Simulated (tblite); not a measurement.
**Run report: BSi₃NH₉ClO, geometry relaxation**

BSi₃NH₉ClO, SMILES O[Si](Cl)(B[SiH3])N[SiH3], computed with GFN2-xTB geometry optimisation, gas phase (tblite 0.8.0).

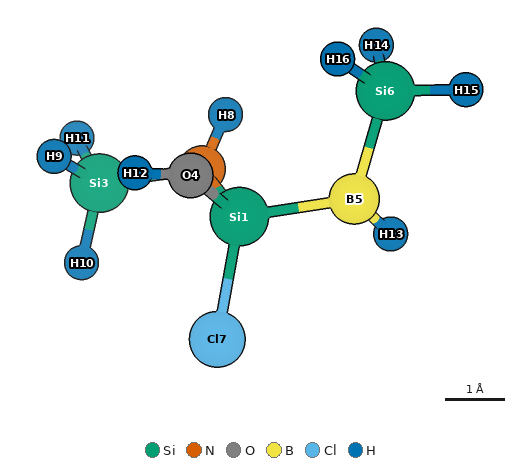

Figure 1. The input geometry (ball-and-stick view, seen at a tilt; atoms are numbered from 1 in the order of the input).

## Key numbers

| quantity | value |
| --- | --- |
| outcome | converged |
| total energy | −616.4832 eV |
| hardware | 1 CPU thread, shared host |
| wall time | 8.4 s |
| peak memory | 0.18 GiB |

## Input file
```
{"job": {"kind": "relax", "xc": "GFN2-xTB", "basis": "xTB"}, "charge": 0, "multiplicity": 1}
Si    -0.746111     0.771567    -0.949564
N      0.381594    -0.685247    -0.708985
Si     1.661837    -0.887775    -1.949206
O      0.204111     2.231673    -0.851094
B     -2.137186     0.756884     0.454587
Si    -1.501402     1.123422     2.249866
Cl    -1.673689     0.605490    -2.847115
H      0.632616    -0.890869     0.262799
H      2.442840     0.312943    -2.018213
H      1.125249    -1.167231    -3.218725
H      2.525185    -1.961475    -1.586799
H      0.973176     2.453368    -1.376023
H     -2.917633    -0.040631     0.330184
H     -0.808627    -0.003566     2.755638
H     -2.613630     1.391833     3.088025
H     -0.624861     2.236328     2.222834
```

The first line tells a small driver script what to run in tblite; the rest is the geometry in Å.

Run as:
```bash
OMP_NUM_THREADS=1 python <driver script> task.json out
```

## Output
```
step      E/eV     max force
  0    -615.42316    2.056
  1    -615.74553    1.420
  2    -615.99566    1.092
  3    -616.06024    0.848
  4    -616.14326    0.836
  5    -616.18912    0.703
  6    -616.23398    0.652
  7    -616.25880    0.466
  8    -616.27475    0.309
  9    -616.28721    0.358
 10    -616.29970    0.376
 11    -616.31276    0.435
 12    -616.32541    0.323
 13    -616.33543    0.266
 14    -616.34171    0.179
 15    -616.34593    0.206
 16    -616.34980    0.160
 17    -616.35279    0.125
 18    -616.35572    0.116
 19    -616.35916    0.191
 20    -616.36322    0.222
 21    -616.36683    0.171
 22    -616.36919    0.113
 23    -616.37074    0.124
 24    -616.37225    0.146
 25    -616.37406    0.144
 26    -616.37601    0.141
 27    -616.37796    0.135
 28    -616.37980    0.144
 29    -616.38145    0.131
 30    -616.38287    0.103
 31    -616.38406    0.093
 32    -616.38513    0.110
 33    -616.38621    0.121
 34    -616.38718    0.098
 35    -616.38786    0.055
 36    -616.38821    0.046
 37    -616.38842    0.045
 38    -616.38862    0.041
 39    -616.38888    0.050
 40    -616.38922    0.038
 41    -616.38946    0.032
 42    -616.38963    0.030
 43    -616.38984    0.038
 44    -616.39013    0.047
 45    -616.39047    0.046
 46    -616.39070    0.038
 47    -616.39083    0.024
 48    -616.39090    0.023
 49    -616.39101    0.028
 50    -616.39119    0.030
 51    -616.39135    0.030
 52    -616.39144    0.018
 53    -616.39148    0.016
 54    -616.39151    0.011
 55    -616.39153    0.012
 56    -616.39156    0.018
 57    -616.39159    0.019
 58    -616.39163    0.020
 59    -616.39167    0.012
 60    -616.39170    0.014
 61    -616.39173    0.016
 62    -616.39178    0.018
 63    -616.39182    0.021
 64    -616.39186    0.012
 65    -616.39188    0.010
 66    -616.39190    0.012
 67    -616.39192    0.016
 68    -616.39196    0.023
 69    -616.39201    0.021
 70    -616.39204    0.014
 71    -616.39207    0.015
 72    -616.39210    0.021
 73    -616.39214    0.029
 74    -616.39223    0.031
 75    -616.39234    0.030
 76    -616.39246    0.027
 77    -616.39253    0.019
 78    -616.39259    0.027
 79    -616.39267    0.024
 80    -616.39278    0.034
 81    -616.39294    0.047
 82    -616.39315    0.046
 83    -616.39341    0.044
 84    -616.39358    0.061
 85    -616.39381    0.040
 86    -616.39398    0.038
 87    -616.39423    0.037
 88    -616.39432    0.035
 89    -616.39451    0.032
 90    -616.39462    0.068
 91    -616.39473    0.037
 92    -616.39485    0.035
 93    -616.39498    0.033
 94    -616.39510    0.036
 95    -616.39527    0.034
 96    -616.39543    0.033
 97    -616.39558    0.035
 98    -616.39573    0.039
 99    -616.39596    0.046
100    -616.39628    0.046
101    -616.39667    0.046
102    -616.39703    0.057
103    -616.39735    0.039
104    -616.39761    0.086
105    -616.39790    0.067
106    -616.39828    0.080
107    -616.39874    0.080
108    -616.39936    0.057
109    -616.39987    0.061
110    -616.40034    0.060
111    -616.40067    0.048
112    -616.40092    0.044
113    -616.40119    0.053
114    -616.40144    0.043
115    -616.40171    0.072
116    -616.40193    0.043
117    -616.40212    0.040
118    -616.40222    0.034
119    -616.40235    0.020
120    -616.40239    0.017
121    -616.40244    0.019
122    -616.40249    0.021
123    -616.40256    0.033
124    -616.40263    0.033
125    -616.40268    0.029
126    -616.40274    0.020
127    -616.40280    0.016
128    -616.40288    0.021
129    -616.40295    0.024
130    -616.40303    0.023
131    -616.40312    0.026
132    -616.40322    0.029
133    -616.40333    0.033
134    -616.40346    0.038
135    -616.40358    0.037
136    -616.40369    0.026
137    -616.40379    0.022
138    -616.40391    0.030
139    -616.40402    0.038
140    -616.40418    0.040
141    -616.40441    0.046
142    -616.40478    0.054
143    -616.40539    0.054
144    -616.40635    0.103
145    -616.40733    0.120
146    -616.40819    0.099
147    -616.40890    0.080
148    -616.40852    0.184
149    -616.40994    0.056
150    -616.41041    0.059
151    -616.41132    0.063
152    -616.41234    0.078
153    -616.41301    0.117
154    -616.41420    0.104
155    -616.41491    0.093
156    -616.41536    0.122
157    -616.41597    0.086
158    -616.41655    0.129
159    -616.41733    0.064
160    -616.41794    0.095
161    -616.41859    0.077
162    -616.41961    0.176
163    -616.42086    0.163
164    -616.42268    0.090
165    -616.42401    0.127
166    -616.42317    0.244
167    -616.42585    0.103
168    -616.42681    0.065
169    -616.42824    0.074
170    -616.43007    0.261
171    -616.43094    0.095
172    -616.43180    0.072
173    -616.43241    0.186
174    -616.43319    0.111
175    -616.43414    0.063
176    -616.43528    0.097
177    -616.43612    0.089
178    -616.43739    0.094
179    -616.43780    0.137
180    -616.43874    0.095
181    -616.43942    0.076
182    -616.44057    0.064
183    -616.44175    0.080
184    -616.44311    0.102
185    -616.44182    0.201
186    -616.44469    0.091
187    -616.44537    0.110
188    -616.44592    0.153
189    -616.44715    0.087
190    -616.44762    0.085
191    -616.44846    0.062
192    -616.44873    0.090
193    -616.44906    0.061
194    -616.44934    0.047
195    -616.44959    0.049
196    -616.44989    0.041
197    -616.45014    0.042
198    -616.45033    0.031
199    -616.45057    0.032
200    -616.45079    0.034
201    -616.45079    0.034
202    -616.45350    0.050
203    -616.45522    0.099
204    -616.45691    0.101
205    -616.45956    0.118
206    -616.46267    0.116
207    -616.46515    0.114
208    -616.46467    0.203
209    -616.46650    0.172
210    -616.46660    0.154
211    -616.46697    0.190
212    -616.46785    0.170
213    -616.46919    0.161
214    -616.46973    0.117
215    -616.47106    0.130
216    -616.46916    0.166
217    -616.47174    0.092
218    -616.47156    0.131
219    -616.47285    0.064
220    -616.47317    0.068
221    -616.47385    0.038
222    -616.47450    0.073
223    -616.47458    0.065
224    -616.47488    0.062
225    -616.47505    0.052
226    -616.47510    0.056
227    -616.47526    0.028
228    -616.47541    0.036
229    -616.47555    0.034
230    -616.47561    0.091
231    -616.47576    0.023
232    -616.47587    0.032
233    -616.47605    0.029
234    -616.47614    0.084
235    -616.47638    0.113
236    -616.47656    0.045
237    -616.47706    0.092
238    -616.47737    0.089
239    -616.47786    0.086
240    -616.47839    0.064
241    -616.47861    0.117
242    -616.48001    0.066
243    -616.47938    0.195
244    -616.47885    0.163
245    -616.47723    0.324
246    -616.48098    0.061
247    -616.47922    0.148
248    -616.48161    0.086
249    -616.48135    0.065
250    -616.48217    0.023
251    -616.48240    0.043
252    -616.48263    0.050
253    -616.48266    0.054
254    -616.48287    0.052
255    -616.48292    0.026
256    -616.48301    0.026
257    -616.48304    0.036
258    -616.48309    0.032
259    -616.48315    0.019
260    -616.48321    0.014
261    -616.48323    0.016
262    -616.48325    0.005
```

## Trajectory as extended XYZ (Å, eV, eV/Å), 7 of the 28 frames kept, from step=0 to step=262
```
16
Properties=species:S:1:pos:R:3:forces:R:3 step=0 energy=-615.42316
Si   -0.7461    0.7716   -0.9496    1.2250   0.4950   0.2350
N     0.3816   -0.6852   -0.7090   -0.1450   1.3010  -0.9520
Si    1.6618   -0.8878   -1.9492   -0.8970   0.2340   1.7120
O     0.2041    2.2317   -0.8511   -1.2110  -1.6550  -0.1480
B    -2.1372    0.7569    0.4546    2.0010  -0.1550  -0.4480
Si   -1.5014    1.1234    2.2499   -0.6660   0.3940  -1.1220
Cl   -1.6737    0.6055   -2.8471    0.6790   0.0700   0.6390
H     0.6326   -0.8909    0.2628   -0.2030   0.1970  -0.7600
H     2.4428    0.3129   -2.0182    0.4640   0.6670  -0.0750
H     1.1252   -1.1672   -3.2187   -0.7000  -0.1750  -1.0320
H     2.5252   -1.9615   -1.5868    0.3900  -0.6440   0.4470
H     0.9732    2.4534   -1.3760   -0.2240  -0.2840  -0.0300
H    -2.9176   -0.0406    0.3302   -1.3120  -0.6360  -0.2680
H    -0.8086   -0.0036    2.7556    0.5890  -0.9380   0.4820
H    -2.6136    1.3918    3.0880   -0.7260   0.2670   0.9850
H    -0.6249    2.2363    2.2228    0.7350   0.8630   0.3360
16
Properties=species:S:1:pos:R:3:forces:R:3 step=40 energy=-616.38922
Si   -0.7164    0.7447   -0.9680    0.0180   0.0080   0.0030
N     0.5023   -0.4996   -0.8869   -0.0100   0.0090  -0.0150
Si    1.7649   -0.9104   -2.0037   -0.0060   0.0050   0.0140
O    -0.0422    2.2289   -0.8434    0.0140   0.0080   0.0210
B    -1.9895    0.5960    0.4972    0.0190   0.0240   0.0160
Si   -1.5018    1.1291    2.3197   -0.0050   0.0190   0.0180
Cl   -1.4367    0.6309   -2.8848   -0.0010   0.0000  -0.0180
H     0.4755   -1.0570   -0.0517    0.0080  -0.0290   0.0110
H     2.6661    0.2413   -2.1520   -0.0110  -0.0070  -0.0110
H     1.2017   -1.2690   -3.3050   -0.0030   0.0150   0.0130
H     2.4479   -2.0430   -1.3809    0.0180  -0.0070   0.0020
H     0.6510    2.5408   -1.4207   -0.0090  -0.0020  -0.0300
H    -3.0512    0.1477    0.2946   -0.0310  -0.0220  -0.0050
H    -0.7772    0.0390    3.0051   -0.0030  -0.0120  -0.0090
H    -2.6442    1.4246    3.2026    0.0030  -0.0050  -0.0040
H    -0.6267    2.3028    2.4361   -0.0020  -0.0050  -0.0050
16
Properties=species:S:1:pos:R:3:forces:R:3 step=90 energy=-616.39462
Si   -0.7002    0.7809   -0.9689    0.0090  -0.0070   0.0040
N     0.4918   -0.4901   -0.8701   -0.0030   0.0310  -0.0600
Si    1.7748   -0.8836   -1.9698   -0.0020  -0.0090   0.0150
O     0.0394    2.2344   -0.9179   -0.0080  -0.0040   0.0230
B    -1.9516    0.6363    0.5151   -0.0270  -0.0150  -0.0080
Si   -1.4939    1.1320    2.3545    0.0010  -0.0040  -0.0070
Cl   -1.4968    0.6642   -2.8665    0.0050  -0.0110   0.0020
H     0.2848   -1.2083   -0.1994   -0.0130  -0.0420   0.0300
H     2.5671    0.3305   -2.1775    0.0080   0.0300   0.0090
H     1.2615   -1.3531   -3.2583   -0.0060  -0.0120  -0.0140
H     2.5379   -1.9304   -1.2911    0.0020   0.0030   0.0000
H     0.6841    2.5030   -1.5684    0.0090   0.0060  -0.0040
H    -2.9952    0.1378    0.3172    0.0130   0.0120  -0.0010
H    -0.8370   -0.0120    3.0208   -0.0010   0.0050   0.0030
H    -2.6594    1.4366    3.2033    0.0070   0.0090   0.0100
H    -0.5838    2.2683    2.5352    0.0060   0.0070  -0.0020
16
Properties=species:S:1:pos:R:3:forces:R:3 step=140 energy=-616.40418
Si   -0.7587    0.7211   -0.9742   -0.0210   0.0050  -0.0210
N     0.3802   -0.6000   -0.9728    0.0050  -0.0060   0.0060
Si    1.8168   -0.8199   -1.9177    0.0140   0.0230  -0.0300
O     0.0597    2.1273   -0.8780    0.0110   0.0020  -0.0130
B    -1.9761    0.6151    0.5416    0.0110  -0.0020  -0.0080
Si   -1.4410    1.1558    2.3482   -0.0060   0.0040  -0.0050
Cl   -1.6336    0.7270   -2.8460    0.0070   0.0010   0.0110
H     0.0356   -1.4480   -0.5543    0.0040  -0.0030  -0.0030
H     2.4312    0.5020   -2.0699   -0.0040  -0.0210   0.0200
H     1.5184   -1.3733   -3.2430    0.0040   0.0000  -0.0020
H     2.6599   -1.7327   -1.1462   -0.0070  -0.0050   0.0060
H     0.7368    2.3644   -1.5082   -0.0120  -0.0020   0.0120
H    -3.0436    0.1640    0.3679   -0.0100  -0.0110   0.0250
H    -0.8642    0.0115    3.0834    0.0050   0.0060  -0.0210
H    -2.5569    1.6050    3.2003    0.0010   0.0140  -0.0020
H    -0.4411    2.2275    2.4270   -0.0020  -0.0040   0.0240
16
Properties=species:S:1:pos:R:3:forces:R:3 step=180 energy=-616.43874
Si   -0.9289    0.6168   -1.0451   -0.0260   0.0150  -0.0890
N     0.1379   -0.7148   -1.4084   -0.0200  -0.0210  -0.0520
Si    1.8547   -0.7524   -1.6369    0.0170   0.0380   0.0150
O    -0.0603    1.9922   -0.9761   -0.0040  -0.0180   0.0340
B    -1.8144    0.3569    0.6653   -0.0120  -0.0190   0.0100
Si   -1.2361    1.2883    2.2880   -0.0210   0.0310   0.0200
Cl   -2.1379    0.7808   -2.7160   -0.0140   0.0040   0.0340
H    -0.3447   -1.5543   -1.6921    0.0800   0.0240   0.0450
H     2.4217    0.3215   -0.8177   -0.0450  -0.0650  -0.0200
H     2.1985   -0.5267   -3.0505    0.0100  -0.0170   0.0310
H     2.2902   -2.0790   -1.1942   -0.0010   0.0150  -0.0220
H     0.4816    2.2896   -1.7028    0.0160   0.0150  -0.0310
H    -2.6820   -0.4296    0.7397    0.0010   0.0200   0.0080
H    -0.8607    0.3547    3.3641   -0.0030  -0.0480   0.0310
H    -2.3114    2.1151    2.8682   -0.0070  -0.0050  -0.0050
H    -0.0845    2.1874    2.1726    0.0290   0.0330  -0.0090
16
Properties=species:S:1:pos:R:3:forces:R:3 step=220 energy=-616.47317
Si   -1.1617    0.5169   -1.2436   -0.0080  -0.0050   0.0050
N     0.0175   -0.7390   -1.5217   -0.0200  -0.0390  -0.0300
Si    1.6742   -0.7627   -1.0208    0.0120   0.0000   0.0090
O    -0.5015    1.9758   -1.5549   -0.0170  -0.0120   0.0380
B    -1.7544    0.5336    0.6111   -0.0060  -0.0130  -0.0080
Si   -0.7126    1.4031    2.0244   -0.0120   0.0020   0.0540
Cl   -2.5590    0.1513   -2.7124    0.0100   0.0040   0.0090
H    -0.3087   -1.5539   -2.0166    0.0280   0.0490   0.0380
H     1.7429   -0.2225    0.3404   -0.0050  -0.0200  -0.0440
H     2.4942    0.0519   -1.9302   -0.0160  -0.0160   0.0270
H     2.0810   -2.1683   -1.0852   -0.0040   0.0280   0.0010
H    -0.1203    2.2026   -2.3999    0.0160   0.0090  -0.0420
H    -2.7202   -0.0579    0.9178    0.0090   0.0100  -0.0040
H    -0.1502    0.4030    2.9577   -0.0110   0.0230  -0.0270
H    -1.5281    2.2910    2.8784    0.0220  -0.0250  -0.0250
H     0.4347    2.2244    1.6163    0.0010   0.0040  -0.0010
16
Properties=species:S:1:pos:R:3:forces:R:3 step=262 energy=-616.48325
Si   -1.2787    0.3400   -1.2069   -0.0010  -0.0020   0.0010
N    -0.1452   -0.9855   -1.2935    0.0010  -0.0010  -0.0010
Si    1.4868   -0.9995   -0.7160   -0.0020   0.0030  -0.0010
O    -0.6534    1.6323   -1.9810    0.0030   0.0040  -0.0010
B    -1.6437    0.8938    0.6232    0.0010   0.0000   0.0010
Si   -0.3342    1.9086    1.6701    0.0000  -0.0010   0.0000
Cl   -2.8421   -0.3609   -2.3468    0.0000   0.0000   0.0000
H    -0.5434   -1.8903   -1.4844    0.0010   0.0010   0.0000
H     1.5217   -1.0545    0.7521    0.0000   0.0000   0.0020
H     2.1277    0.2267   -1.1849   -0.0010  -0.0010   0.0000
H     2.0894   -2.1973   -1.3021    0.0010  -0.0020  -0.0010
H    -0.3512    1.5909   -2.8866   -0.0010   0.0000   0.0010
H    -2.6355    0.5559    1.1500   -0.0020  -0.0010   0.0010
H     0.1996    1.0915    2.7788    0.0000   0.0000  -0.0010
H    -0.9131    3.0945    2.3287    0.0000   0.0000   0.0000
H     0.8541    2.4071    0.9645    0.0000   0.0000   0.0000
```

Hardware used: one thread of Intel Xeon 6975P-C. The machine was shared with other jobs.
